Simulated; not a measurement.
# ErCl: a trial structure relaxed

Where does this trial cell of ErCl go when cell and atoms are let free?

Method: DFT PBE, scalar-relativistic, plane waves, PAW; 4f electrons in the core of a trivalent norm-conserving potential.

### Step 1. Starting point

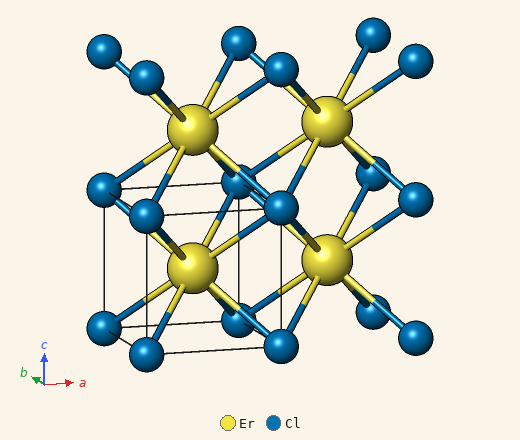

The starting structure, seen slightly off an axis (erbium yellow, chlorine blue). 2×1×2 cells are drawn. Atoms on the faces are drawn again on the opposite ones.

Structure file:

```cif
data_structure
_symmetry_space_group_name_H-M 'Pm-3m'
_symmetry_Int_Tables_number 221
_cell_length_a 3.8741
_cell_length_b 3.8741
_cell_length_c 3.8741
_cell_angle_alpha 90.000
_cell_angle_beta 90.000
_cell_angle_gamma 90.000
_cell_volume 58.15
loop_
_atom_site_label
_atom_site_type_symbol
_atom_site_symmetry_multiplicity
_atom_site_Wyckoff_symbol
_atom_site_fract_x
_atom_site_fract_y
_atom_site_fract_z
_atom_site_occupancy
Er1 Er 1 b 0.50000 0.50000 0.50000 1
Cl1 Cl 1 a 0.00000 0.00000 0.00000 1
```

A structure generator made this guess: species swapped into a database cell of NbRu (Pm-3m, No. 221), with Cl on the Nb sites and Er on the Ru sites. Its size is a rough estimate.

### Step 2. Probe: one point on a coarse mesh

input.yaml

```yaml
crystal:
  lattice:
    - [3.87411253, 0.0, 0.0]
    - [0.0, 3.87411253, 0.0]
    - [0.0, 0.0, 3.87411253]
  atoms:
    - { symbol: Er, position: [0.5, 0.5, 0.5] }
    - { symbol: Cl, position: [0.0, 0.0, 0.0] }
basis:
  ecutwfc: 770
kpoints:
  mp_grid: { grid: [4, 4, 4] }
hamiltonian:
  xc: pbe
  pseudopotentials:
    kind: paw
    paw: { Er: "pseudopotentials/pbe/nc/lanthanide_3plus/Er.nc.paw" }
scf:
  occupations: { method: gaussian, width: 0.1 }
  lower_state_search: "off"
output:
  forces: true
  stress: true
  eigenvalues: true
```

Launch:

```sh
$ dft run input.yaml --threads 1 --pin off --max-ram 2560MiB --backend cpu --events-out ev --progress --plain --runs-dir out
```

The program printed (excerpt; [...] marks lines left out):

```text
Warning: RAYON_NUM_THREADS=1 ignored (pool sized by the plan → 1); use --threads N
Er: read from a norm-conserving record beside PAW files; such a site has no one-centre terms, and under a hybrid no exact exchange with its core (scaled_semilocal), whatever hamiltonian.pseudopotentials.frozen_core_exchange says
[...]
Pseudopotentials: kind: paw
Pseudopotential: Er, nc, valence charge 11, recommended cutoff 761.918815 eV (normal), <dir>
Pseudopotential: Cl, paw, valence charge 7, recommended cutoff 420 eV (normal), Cl.paw
Functional definition: PBE
[...]
Crystal: 2 atoms, lattice volume = 58.146 Å³
Basis set: ecut = 770 eV, 2801 PW (Γ), exchange–correlation on 72×72×72 points (8 copies of the dense FFT grid, shifted against one another)
Bands: 13, of which v1, the nominal top of the filled ones, is band 9 counted from 1 (8 counted from 0)
Symmetry: 48 space group operations
Space group: Pm-3m (ITA 221), of the structure as read, at distance tolerance 3.9e-5 Å
k-points: 10 of 64
[...]
SCF iter   1: F=—  HF=-2310.462449 eV  |F-HF|=—  |Δ(HF+E_count)|=         —  Δρ=6.82e-2  dr2=5.92e0  ethr=3.10e-3  ⟨swp⟩=5.5  Hψ=664  notcnv=0
[...]
SCF iter   6: F=-2308.974913 eV  HF=-2308.974913 eV  |F-HF|=4.65e-8  |Δ(HF+E_count)|=   6.58e-7  Δρ=8.94e-6  dr2=6.31e-8  ethr=5.56e-10  ⟨swp⟩=6.3  Hψ=825  notcnv=0
[...]
SCF converged after 6 iterations
Free energy (F): -2308.974913 eV
[...]
E sigma→0 (E₀):  -2308.971909 eV
Entropy (-TS):   -0.006008 eV (-3.004 meV/atom)
Fermi energy:    8.465492 eV
[...]
--- Forces (eV/Å), atoms counted from 1 ---
  atom   1  Er     0.00000000     0.00000000    -0.00000000
  atom   2  Cl    -0.00000000    -0.00000000    -0.00000000
[...]
--- Stress (GPa, compression-positive) ---
       -6.829326      -0.000000       0.000000
       -0.000000      -6.829326       0.000000
        0.000000       0.000000      -6.829326
  P = ⅓ Tr σ = -6.8293 GPa (-68.293 kbar)
--- Band table (eV; the first three rows and the last of 10) ---
  k-point 0: bands = ["-44.2265", "-17.9023", "-17.9023", "-17.9023", "-8.8971", "3.4298", "3.4298", "3.4298", "5.7800", "7.4839", "7.4839", "11.0828", "11.0828"]
[...]
```

Run time: 3 s. Hardware: 1 thread of Intel Xeon at 2.50GHz (Skylake/Cascade Lake), shared host; peak memory 0.31 GiB.

From the probe: pressure -6.8 GPa, largest force 0.00 eV/Å, gap on this mesh none (metal). A guess like this is first relaxed loosely on the coarse mesh.

### Step 3. Coarse relaxation

input.yaml: that of step 2 with these lines changed.

```diff
@@ -24 +24,6 @@
   eigenvalues: true
+relax:
+  adjacent_minimum: "off"
+  f_tol: 0.04
+  max_steps: 70
+  cell: { stress_tol: 0.4 }
```

Launch:

```sh
$ dft run input.yaml --threads 1 --pin off --max-ram 2560MiB --backend cpu --events-out ev --progress --plain --runs-dir out
```

The program printed:

```text
Warning: RAYON_NUM_THREADS=1 ignored (pool sized by the plan → 1); use --threads N
Er: read from a norm-conserving record beside PAW files; such a site has no one-centre terms, and under a hybrid no exact exchange with its core (scaled_semilocal), whatever hamiltonian.pseudopotentials.frozen_core_exchange says
Engine: dft, x86_64-unknown-linux-gnu
Pseudopotentials: kind: paw
Pseudopotential: Er, nc, valence charge 11, recommended cutoff 761.918815 eV (normal), <dir>
Pseudopotential: Cl, paw, valence charge 7, recommended cutoff 420 eV (normal), Cl.paw
Functional definition: PBE
  parameter kappa = 0.804
  parameter beta = 0.06672455060314922
  exchange = pbe_x(kappa = kappa, mu = beta*pi^2/3)
  correlation = pbe_c(beta = beta)
Crystal: 2 atoms, lattice volume = 58.146 Å³
Basis set: ecut = 770 eV, 2801 PW (Γ), exchange–correlation on 72×72×72 points (8 copies of the dense FFT grid, shifted against one another)
Bands: 13, of which v1, the nominal top of the filled ones, is band 9 counted from 1 (8 counted from 0)
Symmetry: 48 space group operations
Space group: Pm-3m (ITA 221), of the structure as read, at distance tolerance 3.9e-5 Å
k-points: 10 of 64
Non-local potential: Er, projectors of the file, l = 0: 2, l = 1: 2, l = 2: 2, l = 3: 1
Non-local potential: Cl, projectors of the file, l = 0: 2, l = 1: 2, l = 2: 2
PAW form: soft (Blöchl's): semilocal exchange-correlation on the pseudo side does not see the compensation charge
PAW one-centre angular grid: Cl, 110 points (default); XC on 64 Gauss nodes
Initial density: superposition of atomic densities (chi_scale 0.1, normalization cell, long waves kept (reshape's long-wave potential 0.00 eV rms))
Initial wavefunctions: pseudopotential atomic-orbital guess
Functional: x = pbe(κ = 0.804, μ = 0.2195149727645171), c = pbe(β = 0.06672455060314922)
SCF iter   1: F=—  HF=-2310.462449 eV  |F-HF|=—  |Δ(HF+E_count)|=         —  Δρ=6.82e-2  dr2=5.92e0  ethr=3.10e-3  ⟨swp⟩=5.5  Hψ=664  notcnv=0
preconditioner: auto → none  [insulator: Δε(μ)=0.199 eV  Ē_g=6.646 eV  σ=0.100 eV  W_gap=0.77  n_scr=6 (ndim 8)  ℏωp=15.4 eV  f_vac=0.000  D(μ)=2.27/eV (n_scr^D=18)  ε∞_Penn≈6.4]
SCF iter   2: F=—  HF=-2308.973944 eV  |F-HF|=—  |Δ(HF+E_count)|=    1.49e0  Δρ=1.02e-2  dr2=6.60e-2  ethr=3.10e-3  ⟨swp⟩=3.3  Hψ=390  notcnv=0
SCF iter   3: F=—  HF=-2308.972137 eV  |F-HF|=—  |Δ(HF+E_count)|=   1.81e-3  Δρ=4.24e-3  dr2=8.06e-3  ethr=3.67e-4  ⟨swp⟩=2.2  Hψ=236  notcnv=0
SCF iter   4: F=—  HF=-2308.974823 eV  |F-HF|=—  |Δ(HF+E_count)|=   2.69e-3  Δρ=4.67e-4  dr2=9.55e-5  ethr=4.48e-5  ⟨swp⟩=2.2  Hψ=187  notcnv=0
SCF iter   5: F=—  HF=-2308.974913 eV  |F-HF|=—  |Δ(HF+E_count)|=   8.94e-5  Δρ=6.88e-5  dr2=3.68e-6  ethr=5.30e-7  ⟨swp⟩=2.3  Hψ=214  notcnv=0
SCF iter   6: F=-2308.974913 eV  HF=-2308.974913 eV  |F-HF|=4.65e-8  |Δ(HF+E_count)|=   6.58e-7  Δρ=8.94e-6  dr2=6.31e-8  ethr=5.56e-10  ⟨swp⟩=6.3  Hψ=824  notcnv=0
SCF 1 converged in 6 iterations: F = -2308.974913 eV  dr2 = 6.31e-8
relax step   1: F+E_penalty+E_count = -2308.97491334 eV  Δ(F+E_penalty+E_count) = +0.000e0 eV  max|allowed force component| = 5.561e-29 eV/Å  Δτ_max = 0.0000 Å  P = -6.829 GPa  Ω = 58.146 Å³  (6 SCF iters, dr2 threshold 1.00e-7 eV, accepted)
Crystal: 2 atoms, lattice volume = 50.050 Å³
Basis set: ecut = 770 eV, 2469 PW (Γ), exchange–correlation on 72×72×72 points (8 copies of the dense FFT grid, shifted against one another)
Initial density: handed on by an earlier stage of this run
Initial wavefunctions: those handed on with the density
iter 1 solved again at ethr=1.02e-3 eV; its pass at ethr=3.10e-3 eV (dr2=1.84e-1 eV) is discarded
SCF iter   1: F=—  HF=-2309.307713 eV  |F-HF|=—  |Δ(HF+E_count)|=         —  Δρ=1.20e-2  dr2=1.85e-1  ethr=1.02e-3  ⟨swp⟩=1.0  Hψ=997  notcnv=0
preconditioner: auto → none  [metal: Δε(μ)=0.075 eV  Ē_g=6.326 eV  σ=0.100 eV  W_gap=0.37  n_scr=6 (ndim 8)  ℏωp=14.8 eV  f_vac=0.000  D(μ)=2.92/eV (n_scr^D=26)]
SCF iter   2: F=—  HF=-2309.256993 eV  |F-HF|=—  |Δ(HF+E_count)|=   5.07e-2  Δρ=7.20e-3  dr2=3.33e-2  ethr=1.02e-3  ⟨swp⟩=3.2  Hψ=246  notcnv=0
SCF iter   3: F=—  HF=-2309.247158 eV  |F-HF|=—  |Δ(HF+E_count)|=   9.83e-3  Δρ=1.87e-3  dr2=1.29e-3  ethr=1.85e-4  ⟨swp⟩=2.0  Hψ=219  notcnv=0
SCF iter   4: F=—  HF=-2309.246743 eV  |F-HF|=—  |Δ(HF+E_count)|=   4.15e-4  Δρ=1.88e-4  dr2=2.86e-5  ethr=7.15e-6  ⟨swp⟩=2.5  Hψ=228  notcnv=0
SCF iter   5: F=—  HF=-2309.246738 eV  |F-HF|=—  |Δ(HF+E_count)|=   5.04e-6  Δρ=4.25e-5  dr2=4.31e-7  ethr=1.59e-7  ⟨swp⟩=2.0  Hψ=158  notcnv=0
SCF iter   6: F=-2309.246739 eV  HF=-2309.246739 eV  |F-HF|=5.15e-8  |Δ(HF+E_count)|=   3.00e-7  Δρ=7.80e-6  dr2=5.93e-8  ethr=1.11e-9  ⟨swp⟩=7.0  Hψ=709  notcnv=0
SCF 2 converged in 6 iterations: F = -2309.246739 eV  dr2 = 5.93e-8
relax step   2: F+E_penalty+E_count = -2309.24673858 eV  Δ(F+E_penalty+E_count) = -2.718e-1 eV  max|allowed force component| = 1.348e-30 eV/Å  Δτ_max = 0.0000 Å  P = -3.493 GPa  Ω = 50.050 Å³  energy of the carried Pulay correction = +1.938e-4 eV  (6 SCF iters, dr2 threshold 2.00e-7 eV, accepted)
Crystal: 2 atoms, lattice volume = 43.708 Å³
Basis set: ecut = 770 eV, 2103 PW (Γ), exchange–correlation on 72×72×72 points (8 copies of the dense FFT grid, shifted against one another)
iter 1 solved again at ethr=1.04e-3 eV; its pass at ethr=3.10e-3 eV (dr2=1.87e-1 eV) is discarded
SCF iter   1: F=—  HF=-2309.377003 eV  |F-HF|=—  |Δ(HF+E_count)|=         —  Δρ=1.37e-2  dr2=1.86e-1  ethr=1.04e-3  ⟨swp⟩=1.0  Hψ=951  notcnv=0
preconditioner: auto → none  [metal: Δε(μ)=0.070 eV  Ē_g=7.039 eV  σ=0.100 eV  W_gap=0.36  n_scr=6 (ndim 8)  ℏωp=15.9 eV  f_vac=0.000  D(μ)=4.32/eV (n_scr^D=56)]
SCF iter   2: F=—  HF=-2309.327710 eV  |F-HF|=—  |Δ(HF+E_count)|=   4.93e-2  Δρ=8.08e-3  dr2=3.61e-2  ethr=1.03e-3  ⟨swp⟩=3.1  Hψ=245  notcnv=0
SCF iter   3: F=—  HF=-2309.317510 eV  |F-HF|=—  |Δ(HF+E_count)|=   1.02e-2  Δρ=2.20e-3  dr2=1.51e-3  ethr=2.01e-4  ⟨swp⟩=2.2  Hψ=240  notcnv=0
SCF iter   4: F=—  HF=-2309.317167 eV  |F-HF|=—  |Δ(HF+E_count)|=   3.43e-4  Δρ=2.26e-4  dr2=3.53e-5  ethr=8.41e-6  ⟨swp⟩=2.5  Hψ=228  notcnv=0
SCF iter   5: F=—  HF=-2309.317161 eV  |F-HF|=—  |Δ(HF+E_count)|=   6.40e-6  Δρ=6.17e-5  dr2=8.72e-7  ethr=1.96e-7  ⟨swp⟩=2.1  Hψ=163  notcnv=0
SCF iter   6: F=-2309.317161 eV  HF=-2309.317162 eV  |F-HF|=9.80e-8  |Δ(HF+E_count)|=   6.65e-7  Δρ=1.27e-5  dr2=1.10e-7  ethr=1.11e-9  ⟨swp⟩=6.7  Hψ=746  notcnv=0
SCF 3 converged in 6 iterations: F = -2309.317161 eV  dr2 = 1.10e-7
relax step   3: F+E_penalty+E_count = -2309.31716143 eV  Δ(F+E_penalty+E_count) = -7.042e-2 eV  max|allowed force component| = 1.052e-30 eV/Å  Δτ_max = 0.0000 Å  P = -0.201 GPa  Ω = 43.708 Å³  energy of the carried Pulay correction = +3.671e-4 eV  (6 SCF iters, dr2 threshold 2.00e-7 eV, accepted)
Basis set: ecut = 770 eV, 2103 PW (Γ), exchange–correlation on 64×64×64 points (8 copies of the dense FFT grid, shifted against one another)
Initial wavefunctions: pseudopotential atomic-orbital guess (no wavefunctions were taken with the density)
iter 1 solved again at ethr=1.72e-6 eV; its pass at ethr=3.10e-3 eV (dr2=3.10e-4 eV) is discarded
SCF iter   1: F=—  HF=-2309.317003 eV  |F-HF|=—  |Δ(HF+E_count)|=         —  Δρ=4.15e-5  dr2=1.93e-7  ethr=1.72e-6  ⟨swp⟩=2.8  Hψ=1029  notcnv=0
eigensolver tolerance schedule: the retry pair's looser diagonalisation over-reported the residual by 1599.96 of it (diagonalisation noise at 7.97 of the residual, at the tolerance the schedule requests for it); recorded, not acted on — ethr = c·dr2/N_el stays at c = 1.0e-1
preconditioner: auto → none  [insulator: Δε(μ)=0.152 eV  Ē_g=7.519 eV  σ=0.100 eV  W_gap=0.57  n_scr=6 (ndim 8)  ℏωp=15.9 eV  f_vac=0.000  D(μ)=4.86/eV (n_scr^D=80)  ε∞_Penn≈5.5]
SCF iter   2: F=—  HF=-2309.317005 eV  |F-HF|=—  |Δ(HF+E_count)|=   2.49e-6  Δρ=2.24e-5  dr2=7.32e-8  ethr=1.07e-9  ⟨swp⟩=2.7  Hψ=238  notcnv=0
SCF iter   3: F=—  HF=-2309.317005 eV  |F-HF|=—  |Δ(HF+E_count)|=   4.35e-8  Δρ=1.45e-5  dr2=6.38e-9  ethr=4.07e-10  ⟨swp⟩=2.1  Hψ=177  notcnv=0
SCF iter   4: F=-2309.317005 eV  HF=-2309.317005 eV  |F-HF|=1.37e-10  |Δ(HF+E_count)|=   6.70e-8  Δρ=1.88e-6  dr2=9.10e-10  ethr=7.11e-12  ⟨swp⟩=6.0  Hψ=652  notcnv=0
SCF 4 converged in 4 iterations: F = -2309.317005 eV  dr2 = 9.10e-10
relax step   4: F+E_penalty+E_count = -2309.31700513 eV  Δ(F+E_penalty+E_count) = +1.563e-4 eV  max|allowed force component| = 1.956e-30 eV/Å  Δτ_max = 0.0000 Å  P = -0.204 GPa  Ω = 43.708 Å³  stress off target by 2.04e-1 GPa  SCF on the basis re-selected at this cell (its energy is not comparable with the rows above)  (4 SCF iters)
basis re-selected at this cell: Δ(F+E_penalty+E_count) = +1.563e-4 eV, ΔP = -0.003 GPa vs the last step (what re-selecting the basis moved, of the pressure what is left beyond the Pulay correction that the steps carried, after the strain that the cell walked since its last selection, with what the two solves' SCF thresholds leave and, on support functions, any second-order correction that the steps lacked; it is no measure of the basis error at this ecutwfc). The dense FFT grid was sized anew with the basis: this SCF ran on 32×32×32 points, the steps before it on 36×36×36, so part of this shift can come from that change (see relax.cell in the input reference). This SCF's stress stands 2.04e-1 GPa from its target on what of the cell is left free (relax.cell.stress_tol is 4.00e-1 GPa) and its largest allowed force component is 1.96e-30 eV/Å (relax.f_tol is 4.00e-2 eV/Å): within both
SCF converged after 4 iterations
Free energy (F): -2309.317005 eV
Harris-Foulkes:  -2309.317005 eV  (|F-HF|=1.37e-10)
Internal energy: -2309.292725 eV  (E = F + TS)
E sigma→0 (E₀):  -2309.304865 eV
Entropy (-TS):   -0.024281 eV (-12.140 meV/atom)
Fermi energy:    12.357593 eV
--- Per-component energies (eV) ---
  E_band       = -119.234030
  E_kinetic    = 467.129955
  E_local      = -678.794036  (includes V_loc(G=0)·N_el)
  E_nonlocal   = 22.515104
  E_hartree    = 198.757837
  E_xc         = -421.562992
  E_vxc        = -330.985699  (∫ρ·V_xc dr)
  E_paw        = -659.043482  (= ΣΔE_a)
  E_vpaw       = 3.385377  (= ΣTr[D̂ρ^β])
  E_aug_tail   = 0.000006  (compensation charges beyond the density's cutoff)
  E_ewald      = -1238.295116
  E_smearing   = -0.024281  (= −TS)
  E_closure    = -0.000000  (closes the sum)
  Σ components = -2309.317005   (vs F -2309.317005, Δ=0.00e0)
--- Forces (eV/Å), atoms counted from 1 ---
  atom   1  Er     0.00000000     0.00000000     0.00000000
  atom   2  Cl    -0.00000000     0.00000000    -0.00000000
  max |Σ_I F_I| component: 4.50e-30 eV/Å
--- Stress (GPa, compression-positive) ---
       -0.203991       0.000000      -0.000000
        0.000000      -0.203991      -0.000000
       -0.000000      -0.000000      -0.203991
  P = ⅓ Tr σ = -0.2040 GPa (-2.040 kbar)
--- Band table (eV; the first three rows and the last of 10) ---
  k-point 0: bands = ["-39.7809", "-13.4878", "-13.4878", "-13.4878", "-6.6512", "6.3015", "6.3015", "6.3015", "10.1666", "10.4185", "10.4185", "15.4906", "15.4906"]
  k-point 1: bands = ["-39.7738", "-13.6794", "-13.4712", "-13.4712", "-6.3831", "4.5806", "6.2061", "6.2061", "10.8928", "11.8297", "12.3754", "15.4600", "15.4600"]
  k-point 2: bands = ["-39.7667", "-13.8612", "-13.4545", "-13.4545", "-6.1015", "3.4373", "6.1052", "6.1052", "11.5566", "13.9393", "14.4624", "15.6596", "15.6596"]
  k-point 9: bands = ["-39.7394", "-13.7259", "-13.7259", "-13.7259", "-5.7481", "4.2396", "4.2396", "4.2396", "14.8581", "14.8581", "14.8581", "15.6234", "15.6234"]
--- Relaxed structure (3 steps of the walk, 3 accepted, 1 SCFs on fresh bases) ---
  F+E_penalty+E_count = -2309.31700513 eV   max|allowed force component| = 1.956e-30 eV/Å   (the final SCF, on the basis selected at the relaxed cell)
  cell:  # Å, volume = 43.7083 Å³
    - [3.5225297026073483, -2.1827206036388674e-33, 3.081487911019577e-33]
    - [4.49383653690355e-33, 3.5225297026073483, 7.7037197775489426e-34]
    - [2.5679065925163142e-33, 2.5679065925163143e-34, 3.5225297026073483]
  atoms:
    - { symbol: Er, position: [0.5, 0.5, 0.5] }
    - { symbol: Cl, position: [-8.285467228419406e-35, 3.3141868913605283e-35, -3.3141868913605283e-35] }
```

Run time: 12 s. Hardware: 1 thread of Intel Xeon at 2.50GHz (Skylake/Cascade Lake), shared host; peak memory 0.33 GiB.

Step by step:

| step | E - E(step 1) (eV/cell) | largest force component (eV/Å) | pressure (GPa) | volume (Å³) |
| --- | --- | --- | --- | --- |
| 1 | 0.0000 | 0.0000 | -6.83 | 58.15 |
| 2 | -0.2718 | 0.0000 | -3.49 | 50.05 |
| 3 | -0.3422 | 0.0000 | -0.20 | 43.71 |
| 4 | -0.3421 | 0.0000 | -0.20 | 43.71 |

Step 1 is the start. Step 4 repeats the geometry before it on a plane-wave basis chosen anew for that cell, so its energy need not be comparable with the rows above.

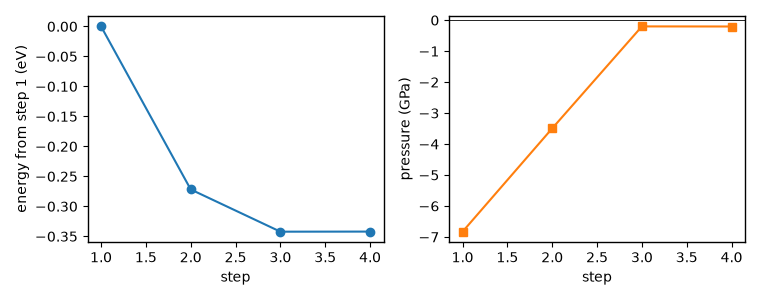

Energy and pressure along the relaxation.

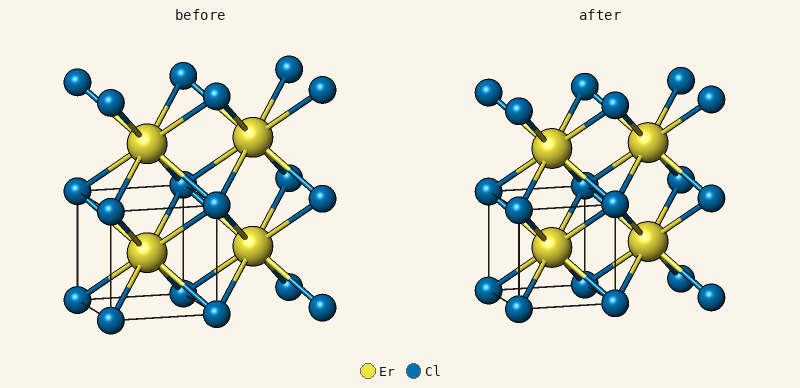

The structure before (left) and after (right) the relaxation, drawn at the same scale.

|  | before | after | change |
| --- | --- | --- | --- |
| a (Å) | 3.874 | 3.523 | -9.1 % |
| b (Å) | 3.874 | 3.523 | -9.1 % |
| c (Å) | 3.874 | 3.523 | -9.1 % |
| volume (Å³/atom) | 29.07 | 21.85 | -24.8 % |
| shortest distance (Å) | 3.355 | 3.051 | -9.1 % |
| space group (0.01 Å) | Pm-3m | Pm-3m | same |

The run keeps the 48 symmetry operations of the start, so it could not have lowered the symmetry.

### Step 4. Another rough relaxation

The end of the coarse run is made exact in the group found at a tolerance of 0.06 Å and reduced to its primitive cell.

input.yaml: that of step 3 with these lines changed.

```diff
@@ -2,5 +2,5 @@
   lattice:
-    - [3.87411253, 0.0, 0.0]
-    - [0.0, 3.87411253, 0.0]
-    - [0.0, 0.0, 3.87411253]
+    - [3.5225297026, 0.0, 0.0]
+    - [0.0, 3.5225297026, 0.0]
+    - [0.0, 0.0, 3.5225297026]
   atoms:
@@ -11,3 +11,3 @@
 kpoints:
-  mp_grid: { grid: [4, 4, 4] }
+  mp_grid: { grid: [6, 6, 6] }
 hamiltonian:
```

Launch:

```sh
$ dft run input.yaml --threads 1 --pin off --max-ram 2560MiB --backend cpu --events-out ev --progress --plain --runs-dir out
```

The program printed (excerpt; [...] marks lines left out):

```text
Warning: RAYON_NUM_THREADS=1 ignored (pool sized by the plan → 1); use --threads N
Er: read from a norm-conserving record beside PAW files; such a site has no one-centre terms, and under a hybrid no exact exchange with its core (scaled_semilocal), whatever hamiltonian.pseudopotentials.frozen_core_exchange says
[...]
Pseudopotentials: kind: paw
Pseudopotential: Er, nc, valence charge 11, recommended cutoff 761.918815 eV (normal), <dir>
Pseudopotential: Cl, paw, valence charge 7, recommended cutoff 420 eV (normal), Cl.paw
Functional definition: PBE
[...]
Crystal: 2 atoms, lattice volume = 43.708 Å³
Basis set: ecut = 770 eV, 2103 PW (Γ), exchange–correlation on 64×64×64 points (8 copies of the dense FFT grid, shifted against one another)
Bands: 13, of which v1, the nominal top of the filled ones, is band 9 counted from 1 (8 counted from 0)
Symmetry: 48 space group operations
[...]
--- Stress (GPa, compression-positive) ---
       -0.337752      -0.000000       0.000000
       -0.000000      -0.337752       0.000000
        0.000000       0.000000      -0.337752
  P = ⅓ Tr σ = -0.3378 GPa (-3.378 kbar)
--- Band table (eV; the first three rows and the last of 20) ---
  k-point 0: bands = ["-38.6650", "-12.3789", "-12.3789", "-12.3789", "-6.1928", "6.9391", "6.9391", "6.9391", "11.1150", "11.1150", "11.3002", "16.5600", "16.5600"]
[...]
--- Relaxed structure (2 steps of the walk, 2 accepted, 1 SCFs on fresh bases) ---
  F+E_penalty+E_count = -2309.49469992 eV   max|allowed force component| = 8.184e-30 eV/Å   (the final SCF, on the basis selected at the relaxed cell)
  cell:  # Å, volume = 41.2546 Å³
    - [3.4553390560336554, -2.51775216688123e-34, 2.5679065925163143e-34]
    - [-2.51775216688123e-34, 3.4553390560336554, -1.2839532962581572e-34]
    - [2.5679065925163143e-34, -1.2839532962581572e-34, 3.4553390560336554]
  atoms:
    - { symbol: Er, position: [0.5, 0.5, 0.5] }
    - { symbol: Cl, position: [1.8224875368835976e-35, 1.4238183881903105e-35, 1.3668656526626982e-35] }
```

Wall time 11 s (1 thread of Intel Xeon at 2.50GHz (Skylake/Cascade Lake), shared host); peak memory 0.33 GiB.

Relaxation path:

| step | E - E(step 1) (eV/cell) | largest force component (eV/Å) | pressure (GPa) | volume (Å³) |
| --- | --- | --- | --- | --- |
| 1 | 0.0000 | 0.0000 | -2.58 | 43.71 |
| 2 | -0.0191 | 0.0000 | -0.33 | 41.25 |
| 3 | -0.0190 | 0.0000 | -0.34 | 41.25 |

Step 1 is the start. Step 3 repeats the geometry before it on a plane-wave basis chosen anew for that cell, so its energy need not be comparable with the rows above.

|  | before | after | change |
| --- | --- | --- | --- |
| a (Å) | 3.523 | 3.455 | -1.9 % |
| b (Å) | 3.523 | 3.455 | -1.9 % |
| c (Å) | 3.523 | 3.455 | -1.9 % |
| volume (Å³/atom) | 21.85 | 20.63 | -5.6 % |
| shortest distance (Å) | 3.051 | 2.992 | -1.9 % |
| space group (0.01 Å) | Pm-3m | Pm-3m | same |

The run keeps the 48 symmetry operations of the start, so it could not have lowered the symmetry.

(Part 1 of 2 ends here.)
